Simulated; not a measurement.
# Au (hcp): from the first guess to the electronic structure

Aim: bring Au (hcp) to zero pressure, then compute its bands, density of states and charges. Whether the element takes this structure at low temperature is a separate question.

This is Au in the hcp structure; at room conditions it is fcc.

Program: an electronic-structure code. Level of theory: DFT r²SCAN, scalar-relativistic, plane waves, PAW (the target; the first runs use scalar-relativistic PBE). These are calculated values, not measurements.

## 1. The structure to begin with

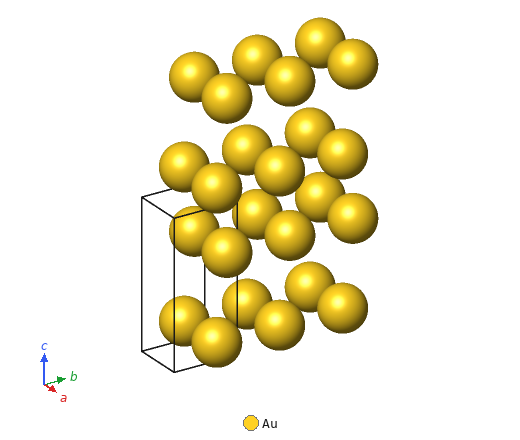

The starting structure, seen slightly off an axis (gold amber). 2×3×2 cells are drawn.

As a file:

```cif
data_structure
_symmetry_space_group_name_H-M 'P 1'
_symmetry_Int_Tables_number 1
_cell_length_a 2.8848
_cell_length_b 2.8848
_cell_length_c 4.7118
_cell_angle_alpha 90.000
_cell_angle_beta 90.000
_cell_angle_gamma 120.000
_cell_volume 33.96
loop_
_atom_site_label
_atom_site_type_symbol
_atom_site_fract_x
_atom_site_fract_y
_atom_site_fract_z
_atom_site_occupancy
Au1 Au 0.33333 0.66667 0.75000 1
Au2 Au 0.66667 0.33333 0.25000 1
```

## 2. Full relaxation (PBE, 8×8×4 mesh)

Contents of input.yaml:

```yaml
crystal:
  lattice:
    - [2.8847937833, 0.0, 0.0]
    - [-1.4423968916, 2.498304701, 0.0]
    - [0.0, 0.0, 4.711829846]
  atoms:
    - { symbol: Au, position: [0.3333333333, 0.6666666667, 0.75] }
    - { symbol: Au, position: [0.6666666667, 0.3333333333, 0.25] }
basis:
  ecutwfc: 420
  ecutrho_ratio: 4
kpoints:
  mp_grid: { grid: [8, 8, 4] }
hamiltonian:
  xc: pbe
scf:
  occupations: { method: gaussian, width: 0.05 }
output:
  forces: true
  stress: true
  eigenvalues: true
relax:
  f_tol: 0.03
  max_steps: 60
  cell: { stress_tol: 0.3 }
```

Log:

```text
Warning: RAYON_NUM_THREADS=2 ignored (pool sized by the plan → 2); use --threads N
Engine: dft, aarch64-unknown-linux-gnu
Pseudopotentials: kind: paw
Pseudopotential: Au, paw, valence charge 19, recommended cutoff 420 eV (normal), Au.paw
Functional definition: PBE
  parameter kappa = 0.804
  parameter beta = 0.06672455060314922
  exchange = pbe_x(kappa = kappa, mu = beta*pi^2/3)
  correlation = pbe_c(beta = beta)
Crystal: 2 atoms, lattice volume = 33.959 Å³
Basis set: ecut = 420 eV, 663 PW (Γ), exchange–correlation on 40×40×64 points (8 copies of the dense FFT grid, shifted against one another)
Bands: 23, of which v1, the nominal top of the filled ones, is band 19 counted from 1 (18 counted from 0)
Symmetry: 24 space group operations
Space group: P63/mmc (ITA 194), of the structure as read, at distance tolerance 3.2e-5 Å
k-points: 30 of 256
Non-local potential: Au, projectors of the file, l = 0: 3, l = 1: 2, l = 2: 2, l = 3: 1
PAW form: soft (Blöchl's): semilocal exchange-correlation on the pseudo side does not see the compensation charge
PAW one-centre angular grid: Au, 590 points (default); XC on 64 Gauss nodes
Initial density: superposition of atomic densities (neutral atoms: chi_scale 0, normalization atom), corrected by the library's trained network
Initial wavefunctions: pseudopotential atomic-orbital guess
Functional: x = pbe(κ = 0.804, μ = 0.2195149727645171), c = pbe(β = 0.06672455060314922)
SCF iter   1: F=—  HF=-26298.539730 eV  |F-HF|=—  |Δ(HF+E_count)|=         —  Δρ=2.38e-3  dr2=5.47e-4  ethr=1.77e-3  ⟨swp⟩=4.8  Hψ=2640  notcnv=0
preconditioner: auto → none  [insulator: Δε(μ)=0.051 eV  Ē_g=11.120 eV  σ=0.050 eV  W_gap=0.50  n_scr=10 (ndim 8)  ℏωp=29.9 eV  f_vac=0.000  D(μ)=2.31/eV (n_scr^D=22)  ε∞_Penn≈8.2]
SCF iter   2: F=—  HF=-26298.541274 eV  |F-HF|=—  |Δ(HF+E_count)|=   1.54e-3  Δρ=1.20e-3  dr2=1.19e-4  ethr=1.44e-6  ⟨swp⟩=3.2  Hψ=1629  notcnv=0
SCF iter   3: F=—  HF=-26298.541551 eV  |F-HF|=—  |Δ(HF+E_count)|=   2.78e-4  Δρ=1.20e-4  dr2=1.89e-6  ethr=3.14e-7  ⟨swp⟩=2.0  Hψ=1009  notcnv=0
SCF iter   4: F=—  HF=-26298.541530 eV  |F-HF|=—  |Δ(HF+E_count)|=   2.14e-5  Δρ=2.49e-5  dr2=1.63e-7  ethr=4.98e-9  ⟨swp⟩=2.9  Hψ=1222  notcnv=0
iter 5 did not close the SCF: its close was put off for the readings that it lacked (scf_convergence_deferred on its scf_iter line)
SCF iter   5: F=-26298.541530 eV  HF=-26298.541530 eV  |F-HF|=2.08e-9  |Δ(HF+E_count)|=   1.25e-8  Δρ=3.64e-6  dr2=1.63e-9  ethr=4.28e-10  ⟨swp⟩=2.0  Hψ=1013  notcnv=0
SCF iter   6: F=-26298.541530 eV  HF=-26298.541530 eV  |F-HF|=7.28e-12  |Δ(HF+E_count)|=   2.19e-9  Δρ=4.67e-7  dr2=2.30e-11  ethr=4.30e-12  ⟨swp⟩=2.1  Hψ=2130  notcnv=0
SCF 1 converged in 6 iterations: F = -26298.541530 eV  dr2 = 2.30e-11
relax step   1: F+E_penalty+E_count = -26298.54152995 eV  Δ(F+E_penalty+E_count) = +0.000e0 eV  max|allowed force component| = 2.313e-17 eV/Å  Δτ_max = 0.0000 Å  P = +9.877 GPa  Ω = 33.959 Å³  (6 SCF iters, dr2 threshold 1.00e-7 eV, accepted)
Crystal: 2 atoms, lattice volume = 39.012 Å³
Basis set: ecut = 420 eV, 749 PW (Γ), exchange–correlation on 40×40×64 points (8 copies of the dense FFT grid, shifted against one another)
Initial density: handed on by an earlier stage of this run
Initial wavefunctions: those handed on with the density
iter 1 solved again at ethr=1.13e-4 eV; its pass at ethr=3.10e-3 eV (dr2=4.31e-2 eV) is discarded
SCF iter   1: F=—  HF=-26298.535870 eV  |F-HF|=—  |Δ(HF+E_count)|=         —  Δρ=1.00e-2  dr2=4.62e-2  ethr=1.13e-4  ⟨swp⟩=1.0  Hψ=3570  notcnv=0
preconditioner: auto → none  [insulator: Δε(μ)=0.166 eV  Ē_g=10.028 eV  σ=0.050 eV  W_gap=0.63  n_scr=10 (ndim 8)  ℏωp=27.9 eV  f_vac=0.000  D(μ)=2.42/eV (n_scr^D=22)  ε∞_Penn≈8.7]
SCF iter   2: F=—  HF=-26298.523842 eV  |F-HF|=—  |Δ(HF+E_count)|=   1.20e-2  Δρ=3.64e-3  dr2=3.25e-3  ethr=1.13e-4  ⟨swp⟩=2.0  Hψ=1103  notcnv=0
SCF iter   3: F=—  HF=-26298.523381 eV  |F-HF|=—  |Δ(HF+E_count)|=   4.61e-4  Δρ=1.08e-3  dr2=3.34e-4  ethr=8.55e-6  ⟨swp⟩=1.0  Hψ=690  notcnv=0
SCF iter   4: F=—  HF=-26298.523372 eV  |F-HF|=—  |Δ(HF+E_count)|=   8.88e-6  Δρ=1.28e-4  dr2=1.63e-6  ethr=8.80e-7  ⟨swp⟩=2.8  Hψ=1264  notcnv=0
SCF iter   5: F=—  HF=-26298.523346 eV  |F-HF|=—  |Δ(HF+E_count)|=   2.59e-5  Δρ=1.77e-5  dr2=8.66e-8  ethr=4.29e-9  ⟨swp⟩=2.0  Hψ=1017  notcnv=0
SCF iter   6: F=-26298.523346 eV  HF=-26298.523346 eV  |F-HF|=7.31e-10  |Δ(HF+E_count)|=   3.12e-8  Δρ=1.96e-6  dr2=8.22e-10  ethr=2.28e-10  ⟨swp⟩=2.0  Hψ=2160  notcnv=0
SCF 2 converged in 6 iterations: F = -26298.523346 eV  dr2 = 8.22e-10
relax step   2: F+E_penalty+E_count = -26298.52334637 eV  Δ(F+E_penalty+E_count) = +1.818e-2 eV  max|allowed force component| = 2.776e-17 eV/Å  Δτ_max = 0.0000 Å  P = -8.294 GPa  Ω = 39.012 Å³  energy of the carried Pulay correction = -1.764e-3 eV  (6 SCF iters, dr2 threshold 2.00e-7 eV, rejected (line search))
Crystal: 2 atoms, lattice volume = 36.303 Å³
Basis set: ecut = 420 eV, 701 PW (Γ), exchange–correlation on 40×40×64 points (8 copies of the dense FFT grid, shifted against one another)
iter 1 solved again at ethr=2.64e-5 eV; its pass at ethr=3.10e-3 eV (dr2=1.00e-2 eV) is discarded
SCF iter   1: F=—  HF=-26298.607653 eV  |F-HF|=—  |Δ(HF+E_count)|=         —  Δρ=4.99e-3  dr2=1.02e-2  ethr=2.64e-5  ⟨swp⟩=1.0  Hψ=3684  notcnv=0
preconditioner: auto → none  [insulator: Δε(μ)=0.125 eV  Ē_g=10.525 eV  σ=0.050 eV  W_gap=0.51  n_scr=10 (ndim 8)  ℏωp=28.9 eV  f_vac=0.000  D(μ)=2.42/eV (n_scr^D=22)  ε∞_Penn≈8.5]
SCF iter   2: F=—  HF=-26298.604896 eV  |F-HF|=—  |Δ(HF+E_count)|=   2.76e-3  Δρ=1.73e-3  dr2=6.52e-4  ethr=2.64e-5  ⟨swp⟩=2.1  Hψ=934  notcnv=0
SCF iter   3: F=—  HF=-26298.604793 eV  |F-HF|=—  |Δ(HF+E_count)|=   1.03e-4  Δρ=5.27e-4  dr2=6.39e-5  ethr=1.72e-6  ⟨swp⟩=1.0  Hψ=690  notcnv=0
SCF iter   4: F=—  HF=-26298.604756 eV  |F-HF|=—  |Δ(HF+E_count)|=   3.78e-5  Δρ=5.68e-5  dr2=2.60e-7  ethr=1.68e-7  ⟨swp⟩=2.8  Hψ=1305  notcnv=0
SCF iter   5: F=—  HF=-26298.604754 eV  |F-HF|=—  |Δ(HF+E_count)|=   1.93e-6  Δρ=8.31e-6  dr2=1.55e-8  ethr=6.85e-10  ⟨swp⟩=2.0  Hψ=974  notcnv=0
SCF iter   6: F=-26298.604754 eV  HF=-26298.604754 eV  |F-HF|=1.20e-10  |Δ(HF+E_count)|=   5.11e-9  Δρ=1.15e-6  dr2=1.83e-10  ethr=1.89e-12  ⟨swp⟩=3.2  Hψ=2665  notcnv=0
the search or the solves at the SCF's close seem to have found levels that the self-consistency loop had missed (the run counts 1). By its estimate they hold under 1e-12 electrons; where the run keeps them, the occupations were computed again with them
SCF 3 converged in 6 iterations: F = -26298.604754 eV  dr2 = 1.83e-10
relax step   3: F+E_penalty+E_count = -26298.60475366 eV  Δ(F+E_penalty+E_count) = -6.322e-2 eV  max|allowed force component| = 2.776e-17 eV/Å  Δτ_max = 0.0000 Å  P = -0.546 GPa  Ω = 36.303 Å³  energy of the carried Pulay correction = -8.495e-4 eV  (6 SCF iters, accepted)
Crystal: 2 atoms, lattice volume = 36.177 Å³
iter 1 solved again at ethr=6.11e-8 eV; its pass at ethr=3.10e-3 eV (dr2=2.32e-5 eV) is discarded
SCF iter   1: F=—  HF=-26298.605201 eV  |F-HF|=—  |Δ(HF+E_count)|=         —  Δρ=2.41e-4  dr2=2.14e-5  ethr=6.11e-8  ⟨swp⟩=2.9  Hψ=3449  notcnv=0
preconditioner: auto → none  [insulator: Δε(μ)=0.145 eV  Ē_g=10.582 eV  σ=0.050 eV  W_gap=0.54  n_scr=10 (ndim 8)  ℏωp=29.0 eV  f_vac=0.000  D(μ)=2.49/eV (n_scr^D=22)  ε∞_Penn≈8.5]
SCF iter   2: F=—  HF=-26298.605161 eV  |F-HF|=—  |Δ(HF+E_count)|=   4.06e-5  Δρ=9.41e-5  dr2=1.63e-6  ethr=5.63e-8  ⟨swp⟩=2.0  Hψ=945  notcnv=0
iter 3 did not close the SCF: its close was put off for the readings that it lacked (scf_convergence_deferred on its scf_iter line)
SCF iter   3: F=-26298.605160 eV  HF=-26298.605160 eV  |F-HF|=3.13e-8  |Δ(HF+E_count)|=   1.83e-7  Δρ=2.75e-5  dr2=1.77e-7  ethr=4.29e-9  ⟨swp⟩=1.2  Hψ=817  notcnv=0
iter 4 did not close the SCF: its close was put off for the readings that it lacked (scf_convergence_deferred on its scf_iter line)
SCF iter   4: F=-26298.605160 eV  HF=-26298.605160 eV  |F-HF|=5.17e-10  |Δ(HF+E_count)|=   2.43e-9  Δρ=3.13e-6  dr2=9.67e-10  ethr=4.67e-10  ⟨swp⟩=2.5  Hψ=1099  notcnv=0
iter 5 did not close the SCF: its close was put off for the readings that it lacked (scf_convergence_deferred on its scf_iter line)
SCF iter   5: F=-26298.605160 eV  HF=-26298.605160 eV  |F-HF|=2.18e-11  |Δ(HF+E_count)|=  7.42e-10  Δρ=4.01e-7  dr2=2.91e-11  ethr=2.55e-12  ⟨swp⟩=2.2  Hψ=1095  notcnv=0
SCF iter   6: F=-26298.605160 eV  HF=-26298.605160 eV  |F-HF|=1.09e-11  |Δ(HF+E_count)|=  1.09e-11  Δρ=5.19e-8  dr2=5.64e-13  ethr=1.00e-12  ⟨swp⟩=1.0  Hψ=1500  notcnv=0
SCF 4 converged in 6 iterations: F = -26298.605160 eV  dr2 = 5.64e-13
relax step   4: F+E_penalty+E_count = -26298.60516037 eV  Δ(F+E_penalty+E_count) = -4.067e-4 eV  max|allowed force component| = 1.388e-17 eV/Å  Δτ_max = 0.0000 Å  P = -0.071 GPa  Ω = 36.177 Å³  energy of the carried Pulay correction = -8.047e-4 eV  (6 SCF iters, dr2 threshold 2.00e-7 eV, accepted)
Basis set: ecut = 420 eV, 701 PW (Γ), exchange–correlation on 40×40×72 points (8 copies of the dense FFT grid, shifted against one another)
Initial wavefunctions: pseudopotential atomic-orbital guess (no wavefunctions were taken with the density)
iter 1 solved again at ethr=3.72e-9 eV; its pass at ethr=3.10e-3 eV (dr2=1.41e-6 eV) is discarded
SCF iter   1: F=—  HF=-26298.605789 eV  |F-HF|=—  |Δ(HF+E_count)|=         —  Δρ=2.83e-4  dr2=1.79e-6  ethr=3.72e-9  ⟨swp⟩=4.3  Hψ=4991  notcnv=0
preconditioner: auto → none  [insulator: Δε(μ)=0.147 eV  Ē_g=10.583 eV  σ=0.050 eV  W_gap=0.54  n_scr=10 (ndim 8)  ℏωp=29.0 eV  f_vac=0.000  D(μ)=2.49/eV (n_scr^D=22)  ε∞_Penn≈8.5]
SCF iter   2: F=—  HF=-26298.605846 eV  |F-HF|=—  |Δ(HF+E_count)|=   5.77e-5  Δρ=1.38e-4  dr2=3.58e-7  ethr=3.72e-9  ⟨swp⟩=2.1  Hψ=1261  notcnv=0
SCF iter   3: F=—  HF=-26298.605867 eV  |F-HF|=—  |Δ(HF+E_count)|=   2.01e-5  Δρ=2.04e-5  dr2=1.72e-8  ethr=9.42e-10  ⟨swp⟩=2.3  Hψ=1262  notcnv=0
iter 4 did not close the SCF: its close was put off for the readings that it lacked (scf_convergence_deferred on its scf_iter line)
SCF iter   4: F=-26298.605867 eV  HF=-26298.605867 eV  |F-HF|=1.47e-8  |Δ(HF+E_count)|=   4.35e-7  Δρ=3.77e-6  dr2=5.57e-10  ethr=4.52e-11  ⟨swp⟩=3.0  Hψ=1256  notcnv=0
iter 5 did not close the SCF: its close was put off for the readings that it lacked (scf_convergence_deferred on its scf_iter line)
SCF iter   5: F=-26298.605867 eV  HF=-26298.605867 eV  |F-HF|=7.28e-12  |Δ(HF+E_count)|=   1.47e-8  Δρ=6.94e-8  dr2=6.53e-13  ethr=1.47e-12  ⟨swp⟩=2.8  Hψ=1034  notcnv=0
SCF iter   6: F=-26298.605867 eV  HF=-26298.605867 eV  |F-HF|=1.09e-11  |Δ(HF+E_count)|=  3.64e-12  Δρ=1.44e-8  dr2=1.48e-14  ethr=1.00e-12  ⟨swp⟩=1.5  Hψ=1517  notcnv=0
SCF 5 converged in 6 iterations: F = -26298.605867 eV  dr2 = 1.48e-14
relax step   5: F+E_penalty+E_count = -26298.60586708 eV  Δ(F+E_penalty+E_count) = -7.067e-4 eV  max|allowed force component| = 5.551e-17 eV/Å  Δτ_max = 0.0000 Å  P = -0.087 GPa  Ω = 36.177 Å³  stress off target by 2.72e-1 GPa  SCF on the basis re-selected at this cell (its energy is not comparable with the rows above)  (6 SCF iters)
basis re-selected at this cell: Δ(F+E_penalty+E_count) = -7.067e-4 eV, ΔP = -0.016 GPa vs the last step (what re-selecting the basis moved, of the pressure what is left beyond the Pulay correction that the steps carried, after the strain that the cell walked since its last selection, with what the two solves' SCF thresholds leave and, on support functions, any second-order correction that the steps lacked; it is no measure of the basis error at this ecutwfc). The dense FFT grid was sized anew with the basis: this SCF ran on 20×20×36 points, the steps before it on 20×20×32, so part of this shift can come from that change (see relax.cell in the input reference). This SCF's stress stands 2.72e-1 GPa from its target on what of the cell is left free (relax.cell.stress_tol is 3.00e-1 GPa) and its largest allowed force component is 5.55e-17 eV/Å (relax.f_tol is 3.00e-2 eV/Å): within both
SCF converged after 6 iterations
Free energy (F): -26298.605867 eV
Harris-Foulkes:  -26298.605867 eV  (|F-HF|=1.09e-11)
Internal energy: -26298.602755 eV  (E = F + TS)
E sigma→0 (E₀):  -26298.604311 eV
Entropy (-TS):   -0.003112 eV (-1.556 meV/atom)
Fermi energy:    18.925113 eV
--- Per-component energies (eV) ---
  E_band       = -464.224883
  E_kinetic    = 1208.340490
  E_local      = -3586.602588  (includes V_loc(G=0)·N_el)
  E_nonlocal   = 148.877801
  E_hartree    = 1518.996086
  E_xc         = -455.248558
  E_vxc        = -549.405967  (∫ρ·V_xc dr)
  E_paw        = -19413.626817  (= ΣΔE_a)
  E_vpaw       = -723.429593  (= ΣTr[D̂ρ^β])
  E_aug_tail   = 0.002796  (compensation charges beyond the density's cutoff)
  E_ewald      = -5719.341965
  E_smearing   = -0.003112  (= −TS)
  E_closure    = 0.000000  (closes the sum)
  Σ components = -26298.605867   (vs F -26298.605867, Δ=0.00e0)
--- Forces (eV/Å), atoms counted from 1 ---
  atom   1  Au     0.00000000     0.00000000     0.00000000
  atom   2  Au    -0.00000000    -0.00000000    -0.00000000
  max |Σ_I F_I| component: 2.78e-17 eV/Å
--- Stress (GPa, compression-positive) ---
        0.005099      -0.000000       0.000000
       -0.000000       0.005099      -0.000000
        0.000000      -0.000000      -0.272361
  P = ⅓ Tr σ = -0.0874 GPa (-0.874 kbar)
--- Band table (eV; the first three rows and the last of 30) ---
  k-point 0: bands = ["-86.1738", "-86.1651", "-37.7256", "-37.5677", "-37.5677", "-37.5516", "-37.5405", "-37.5405", "9.7887", "12.2602", "14.6738", "14.7793", "14.7793", "15.0966", "15.0966", "15.5303", "15.5303", "16.9184", "16.9184", "18.3662", "21.8380", "33.4250", "35.1808"]
  k-point 1: bands = ["-86.1726", "-86.1664", "-37.7004", "-37.5773", "-37.5637", "-37.5637", "-37.5444", "-37.5444", "10.2984", "12.2190", "14.5503", "14.6676", "14.6676", "14.9400", "14.9400", "15.9044", "15.9044", "16.1612", "16.8453", "16.8453", "25.0639", "32.8075", "34.6888"]
  k-point 2: bands = ["-86.1695", "-86.1695", "-37.6391", "-37.6391", "-37.5541", "-37.5541", "-37.5541", "-37.5541", "11.5252", "11.5252", "14.5847", "14.5847", "14.7014", "14.7014", "14.7014", "14.7014", "16.4930", "16.4930", "16.4930", "16.4930", "29.9705", "29.9705", "33.6855"]
  k-point 29: bands = ["-86.1633", "-86.1633", "-37.6892", "-37.6892", "-37.6363", "-37.6363", "-37.5835", "-37.5835", "13.2934", "13.2934", "14.1027", "14.1027", "14.8104", "14.8104", "15.7355", "15.7355", "16.9971", "16.9971", "22.2302", "22.2302", "23.1414", "23.1414", "26.5327"]
--- Relaxed structure (4 steps of the walk, 3 accepted, 1 SCFs on fresh bases) ---
  F+E_penalty+E_count = -26298.60586708 eV   max|allowed force component| = 5.551e-17 eV/Å   (the final SCF, on the basis selected at the relaxed cell)
  cell:  # Å, volume = 36.1769 Å³
    - [2.9501219574026707, -2.952134308344995e-11, 0.0]
    - [-1.4750609786757691, 2.5548805593877475, 0.0]
    - [0.0, 0.0, 4.799773870356354]
  atoms:
    - { symbol: Au, position: [0.3333333333333333, 0.6666666666666665, 0.75] }
    - { symbol: Au, position: [0.6666666666666666, 0.3333333333333333, 0.25] }
```

It took 4.4 s on 2 threads of an Arm CPU, shared host; peak memory 0.3 GiB.

Step by step:

| step | energy from step 1 (meV/atom) | largest force component (eV/Å) | pressure (GPa) | volume (Å³/atom) |
| --- | --- | --- | --- | --- |
| 1 | 0.0 | 0.000 | 9.88 | 16.979 |
| 2 | 9.1 | 0.000 | -8.29 | 19.506 |
| 3 | -31.6 | 0.000 | -0.55 | 18.152 |
| 4 | -31.8 | 0.000 | -0.07 | 18.088 |
| 5 | -32.2 | 0.000 | -0.09 | 18.088 |

Step 1 is the start. Step 2 was tried and not accepted. Step 5 repeats the geometry before it on a plane-wave basis chosen anew for the final cell, which shifts the energy by -0.4 meV/atom.

This gives: volume 18.088 Å³/atom, pressure -0.09 GPa, a metal on this mesh.

(Continued in part 2 of 3.)
